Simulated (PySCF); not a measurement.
# Run report: C2H6GeO2, NMR shielding calculation

System: C2H6GeO2, SMILES C1C[O][GeH2][O]1.
Method: GIAO PBE0/pcSseg-1 NMR shielding, non-relativistic, gas phase (PySCF 2.14.0).

The geometry comes from this level: GFN2-xTB, MD frame at 625 fs, 300 K. It belongs to a series of runs on one base structure; here: MD frame at 625 fs, 300 K. Figures and captions count atoms from 1; the log counts them from 0 in places.

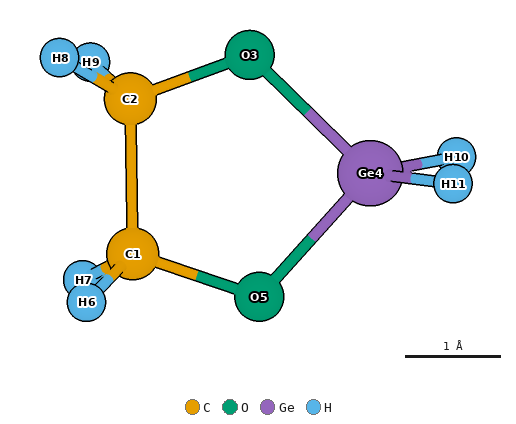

*The input geometry (ball-and-stick view, seen on its broad side; atoms are numbered from 1 in the order of the input). Sticks mark near contacts.*

Bond lengths as drawn: C–C 1.63 Å, C–H 1.08 to 1.15 Å, C–O 1.37 to 1.41 Å, Ge–H 1.55 Å and Ge–O 1.76 to 1.79 Å.

Input:
```
{"job": {"kind": "nmr", "xc": "PBE0", "basis": "pcSseg-1", "pop": false}, "charge": 0, "multiplicity": 1}
C     -0.268100    -0.059900    -0.901700
C     -0.701900    -1.146200     0.237400
O      0.421300    -1.611700     0.875000
Ge     1.870000    -0.610300     0.559200
O      1.072700     0.321400    -0.705900
H     -0.356300    -0.396400    -1.925900
H     -0.955500     0.850200    -0.737600
H     -1.294800    -2.049500    -0.164000
H     -1.451400    -0.686300     0.894500
H      2.318900     0.289300     1.736900
H      3.054800    -1.481500     0.084100
```

The first line tells a small driver script what to run in PySCF; the rest is the geometry in Å.

Run on 1 CPU thread, shared host.

Launched with:
```bash
OMP_NUM_THREADS=1 python <driver script> task.json out
```

Output:
```
coarse grid: 42968 points
cycle   1  E = -2306.3206557108  dE = -4.790e-02  |g| = 1.253e+00  |ddm| = 3.054e+00
cycle   2  E = -2306.0016698360  dE =  3.190e-01  |g| = 1.810e+00  |ddm| = 1.879e+00
cycle   3  E = -2306.5037644134  dE = -5.021e-01  |g| = 2.039e-01  |ddm| = 1.344e+00
cycle   4  E = -2306.5102422851  dE = -6.478e-03  |g| = 6.879e-02  |ddm| = 1.477e-01
cycle   5  E = -2306.5107039971  dE = -4.617e-04  |g| = 8.054e-03  |ddm| = 4.414e-02
cycle   6  E = -2306.5107127535  dE = -8.756e-06  |g| = 2.166e-03  |ddm| = 7.040e-03
final grid: 90104 points
cycle   7  E = -2306.5107642873  dE =  4.905e-07  |g| = 2.655e-03  |ddm| = 3.456e-03
cycle   8  E = -2306.5107632057  dE =  1.082e-06  |g| = 3.505e-03  |ddm| = 4.293e-03
cycle   9  E = -2306.5107658534  dE = -2.648e-06  |g| = 4.472e-04  |ddm| = 2.462e-03
cycle  10  E = -2306.5107658903  dE = -3.684e-08  |g| = 3.137e-05  |ddm| = 3.112e-04
cycle  11  E = -2306.5107658904  dE = -1.273e-10  |g| = 6.982e-06  |ddm| = 1.760e-05
```

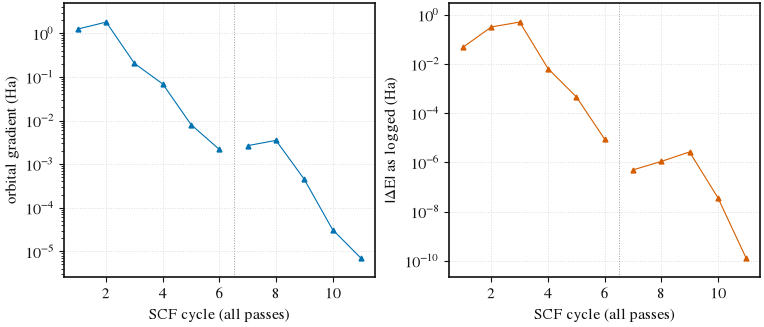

*Convergence of the self-consistent field: orbital gradient and size of the energy change against the SCF cycle. The dotted line marks the change from a coarse to the final integration grid.*

The first 6 cycles use a coarse grid, the final grid takes over at cycle 7, and the field converges after 11 cycles in all.

```
converged SCF energy = -2306.5107658904

GIAO shielding tensors (ppm)
atom      isotropic    diamagn.    paramagn.     s11        s22        s33       span
  0 C      110.846     243.642    -132.796     73.522    101.894    157.122     83.600
  1 C      114.694     243.578    -128.884     84.647    100.607    158.829     74.182
  2 O      310.446     399.708     -89.262    264.631    278.812    387.894    123.263
  3 Ge    1252.453    2755.911   -1503.458   1157.283   1214.588   1385.488    228.204
  4 O      315.666     399.996     -84.330    268.367    286.985    391.645    123.278
  5 H       27.276      29.331      -2.055     22.200     25.347     34.282     12.082
  6 H       26.291      28.603      -2.312     21.795     24.553     32.525     10.729
  7 H       26.206      27.198      -0.991     21.989     24.139     32.491     10.502
  8 H       27.407      30.065      -2.658     22.846     25.440     33.935     11.089
  9 H       25.452      27.328      -1.876     19.386     19.733     37.237     17.852
 10 H       25.427      26.843      -1.416     19.458     19.677     37.146     17.688
```

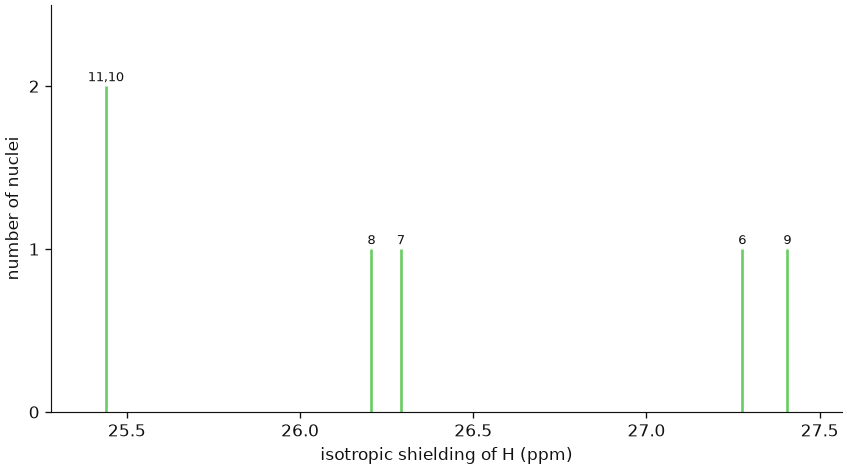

*Isotropic shieldings of the hydrogen nuclei in this fixed geometry, labelled by atom number; shielding grows to the right, so chemical shift grows to the left.*

The least shielded is H11 (25.4 ppm), the most shielded H9 (27.4 ppm).

Key numbers:

```tsv
quantity	value
outcome	converged
total energy	−2306.510766 hartree
HOMO	−7.58 eV
LUMO	0.19 eV
dipole moment	0.20 D
isotropic shielding, C	110.8 to 114.7 ppm
isotropic shielding, O	310.4 to 315.7 ppm
isotropic shielding, Ge	1252.5 ppm
isotropic shielding, H	25.4 to 27.4 ppm
wall time	35 s
peak memory	0.83 GiB
```

Remarks:

Spin–orbit coupling is left out, which matters for the heavy atoms.

Hardware used: one thread of Intel Xeon at 2.5 GHz. The machine was shared with other jobs.
